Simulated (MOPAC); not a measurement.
# C2H7ClSi2 (SMILES C=C[SiH2][SiH2]Cl) at MNDOD

What is the vertical ionisation energy of C2H7ClSi2 at MNDOD? 

The calculation is run with MOPAC 23.2.5.

4 further runs of the same task are left out: 1 that didn't finish, 3 set aside as unsound or not needed.

### 1 The molecule

The species is C2H7ClSi2 (12 atoms), meant as a singlet with charge 0. SMILES: `C=C[SiH2][SiH2]Cl`. The shape was relaxed beforehand at MNDOD. This is one conformer, not always the lowest.

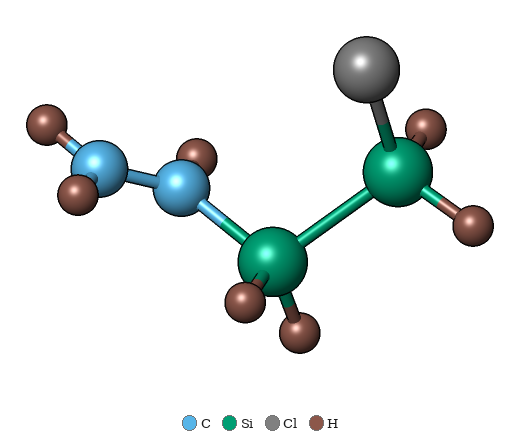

Viewed from a chosen angle; carbon blue, silicon teal, chlorine grey, hydrogen brown.

### 2 The harmonic vibrations at MNDOD

c2h7clsi2.mop

```
mndod thermo(200,600,200) force aux(precision=9) threads=1
C2H7ClSi2, MNDOD

C     -0.513871 +1     1.924560 +1     1.197801 +1
C     -0.554039 +1     0.584724 +1     1.072277 +1
Si     0.790447 +1    -0.453318 +1     0.363489 +1
Si     0.003331 +1    -1.412763 +1    -1.516627 +1
Cl    -0.487381 +1     0.030402 +1    -2.905470 +1
H      0.326581 +1     2.549832 +1     0.884793 +1
H     -1.332639 +1     2.503400 +1     1.630658 +1
H     -1.444550 +1     0.035354 +1     1.426370 +1
H      1.159814 +1    -1.496919 +1     1.256436 +1
H      1.941905 +1     0.310542 +1     0.026576 +1
H     -1.166564 +1    -2.167956 +1    -1.206097 +1
H      0.976808 +1    -2.284623 +1    -2.086080 +1
```

Command:

```bash
$ mopac c2h7clsi2.mop
```

c2h7clsi2.out:

```text
MOPAC v23.2.5
MNDOD CALCULATION RESULTS
[...]
           Empirical Formula: C2 H7 Si2 Cl  =    12 atoms
      MOLECULAR POINT GROUP   :   C1
[...]
 DIPOLE           X         Y         Z       TOTAL
 POINT-CHG.    -1.379    -0.499     0.770     1.656
 HYBRID        -0.004    -0.429    -0.006     0.429
 SUM           -1.383    -0.929     0.764     1.833
          GRADIENT NORM =   0.07243
[...]
          ZERO POINT ENERGY      52.257 KCAL/MOL
[...]
 FREQUENCY            46.57         C  1 -- C  2         +31.8% (835.4%)      0.0%
[...]
 FREQUENCY            65.20         C  1 -- C  2         +18.8% (607.8%)      0.0%
[...]
 FREQUENCY          2379.46         Si 3 -- H 10         +52.1% ( 71.7%)     98.8%
[...]
 FREQUENCY          3312.80         C  2 -- H  8         +94.8% ( 98.4%)    100.0%
[...]
 FREQUENCY          3369.83         C  1 -- H  6         +57.2% ( 77.4%)     98.4%
[...]
 FREQUENCY          3405.84         C  1 -- H  7         +59.8% ( 76.7%)     97.3%
[...]
   TEMP. (K)   PARTITION FUNCTION   H.O.F.    ENTHALPY  HEAT CAPACITY ENTROPY
                                   KCAL/MOL   CAL/MOLE    CAL/K/MOL  CAL/K/MOL
 298.00  VIB.     0.1817D+03                  3156.3131    20.7408    20.9302
         ROT.     0.3853D+06                   888.3052     2.9809    28.5407
         INT.     0.7002D+08                  4044.6184    23.7217    49.4709
         TRA.     0.1314D+28                  1480.5087     4.9681    40.3256
         TOT.                      -18.830    5525.1271    28.6898    89.7965
 200.00  VIB.     0.3099D+02                  1454.7253    13.8984    14.0971
         ROT.     0.2119D+06                   596.1780     2.9809    27.3520
[...]
           FORCE CONSTANT IN CARTESIAN COORDINATES (Millidynes/A)
    ATOM   CHEMICAL       X               Y               Z
   NUMBER   SYMBOL  FORCE CONSTANT  FORCE CONSTANT  FORCE CONSTANT
      1       C       14.791476        9.571111        2.323839
      2       C       13.464318        7.905097        1.916531
      3      Si        5.130702        5.484031        4.425135
      4      Si        4.470119        4.671600        4.404952
      5      Cl        1.572122        0.217666        2.364466
      6       H        2.659739        4.527986        0.385620
      7       H        2.509846        4.695628        0.386672
      8       H        2.126168        4.803074        0.380651
      9       H        1.588499        0.384034        1.973343
     10       H        1.221097        2.405628        0.350113
[...]
 * JOB ENDED NORMALLY *
[...]
```

Wall time 0.36 s (1 thread of Intel Xeon 6975P-C (Granite Rapids), shared host).

### 3 The doublet cation: a single-point energy at MNDOD

calc.mop

```
MNDOD CHARGE=1 DISP 1SCF DOUBLET UHF AUX(PRECISION=9) THREADS=1
C2H7ClSi2 energy

C -0.513871 1 1.924560 1 1.197801 1
C -0.554039 1 0.584724 1 1.072277 1
Si 0.790447 1 -0.453318 1 0.363489 1
Si 0.003331 1 -1.412763 1 -1.516627 1
Cl -0.487381 1 0.030402 1 -2.905470 1
H 0.326581 1 2.549832 1 0.884793 1
H -1.332639 1 2.503400 1 1.630658 1
H -1.444550 1 0.035354 1 1.426370 1
H 1.159814 1 -1.496919 1 1.256436 1
H 1.941905 1 0.310542 1 0.026576 1
H -1.166564 1 -2.167956 1 -1.206097 1
H 0.976808 1 -2.284623 1 -2.086080 1
```

Command:

```bash
$ mopac calc.mop
```

calc.out (excerpt; [...] marks lines left out):

```text
MOPAC v23.2.5
MNDOD CALCULATION RESULTS
[...]
           Empirical Formula: C2 H7 Si2 Cl  =    12 atoms
      MOLECULAR POINT GROUP   :   C1
[...]
     SCF FIELD WAS ACHIEVED
[...]
                              SUM =        217.22529 KCAL/MOL = FINAL HEAT OF FORMATION
          TOTAL ENERGY            =       -783.14098 EV
          ELECTRONIC ENERGY       =      -2648.61682 EV
          CORE-CORE REPULSION     =       1865.47584 EV
          COSMO AREA              =        161.30 SQUARE ANGSTROMS
          COSMO VOLUME            =        162.58 CUBIC ANGSTROMS
          IONIZATION POTENTIAL    =         15.387885 EV
          ALPHA SOMO LUMO (EV)    =        -15.473 -6.902
          BETA  SOMO LUMO (EV)    =        -15.388 -9.783
          NO. OF ALPHA ELECTRONS  =         15
          NO. OF BETA  ELECTRONS  =         14
          MOLECULAR WEIGHT        =        122.7013         POINT GROUP:  C1
[...]
                             CARTESIAN COORDINATES
   1    C       -0.513871000     1.924560000     1.197801000
[...]
              NET ATOMIC CHARGES AND DIPOLE CONTRIBUTIONS
  ATOM NO.   TYPE          CHARGE      No. of ELECS.   s-Pop       p-Pop       d-Pop
    1          C           0.284793        3.7152     1.26008     2.45513
    2          C          -0.102046        4.1020     1.29782     2.80422
    3         Si           0.540931        3.4591     1.10657     2.14165     0.21084
    4         Si           0.563917        3.4361     1.10980     2.03947     0.28681
    5         Cl          -0.075900        7.0759     1.95062     5.10344     0.02184
    6          H           0.111602        0.8884     0.88840
    7          H           0.108753        0.8912     0.89125
    8          H           0.140908        0.8591     0.85909
    9          H          -0.121709        1.1217     1.12171
   10          H          -0.153792        1.1538     1.15379
   11          H          -0.162955        1.1630     1.16296
   12          H          -0.134502        1.1345     1.13450
 DIPOLE           X         Y         Z       TOTAL
 POINT-CHG.    -1.232     4.699     6.994     8.515
 HYBRID        -0.170     0.099     0.437     0.479
 SUM           -1.402     4.797     7.431     8.955
[...]
                    (S**2)  =    0.758365
[...]
 * JOB ENDED NORMALLY *
[...]
```

It took 0.04 s on 1 thread of Intel Xeon 6975P-C (Granite Rapids), shared host.

### 4 Summary of results

At MNDOD:

```
                                          quantity           value
                   run 2, MNDOD: heat of formation  -18.8 kcal/mol
          run 2, MNDOD: lowest harmonic wavenumber         47 cm⁻¹
         run 2, MNDOD: highest harmonic wavenumber       3406 cm⁻¹
                   run 2, MNDOD: zero-point energy    218.6 kJ/mol
                      doublet cation: total energy    -28.77990 Eh
        doublet cation: HOMO energy (over α and β)       -15.39 eV
        doublet cation: LUMO energy (over α and β)        -9.78 eV
                 doublet cation: heat of formation  217.2 kcal/mol
                              doublet cation: ⟨S²⟩           0.758
vertical ionisation energy (to the doublet cation)       10.236 eV
```

The vertical ionisation energy comes to 10.24 eV (988 kJ/mol). All 30 modes (run 2, MNDOD) are real, so the shape is a minimum at this level.
